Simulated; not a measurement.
# MoSi₂P₄ monolayer: how its atoms lie

MoSi₂P₄ monolayer; a = 3.415 Å in the plane. The picture shows the structure after relaxing cell and atoms with PBE with D3(BJ) dispersion.

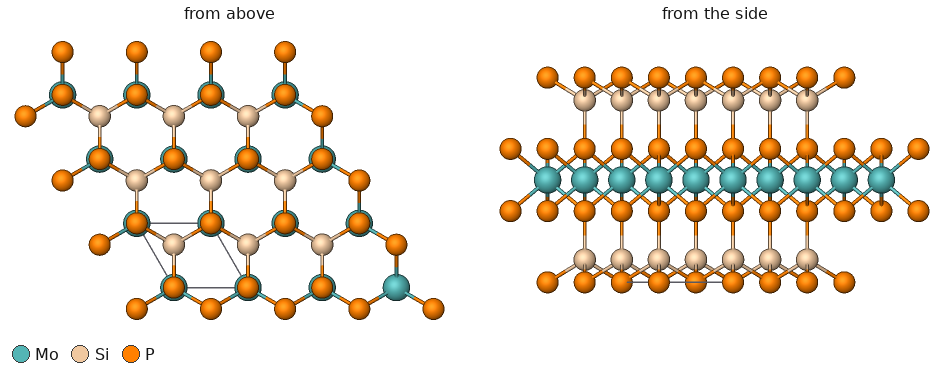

From bottom to top the planes hold P, Si, P, Mo, P, Si, P, and the layer measures 9.43 Å from the lowest to the highest nuclei. Each Mo has six P neighbours, 2.44 Å away, at the corners of a trigonal prism. Around each Si lie four P, 2.23–2.24 Å away. Seen from above, the lower neighbours of Mo hide right under the upper ones, as in any trigonal prism that stands upright.

The run (cell relaxation, PBE-D3(BJ), Si2MoP4, 7 atoms, k-mesh 12×12×1, cutoff 420 eV) took 70 s on 2 threads of Intel Xeon Platinum 8559C (Emerald Rapids), shared host.
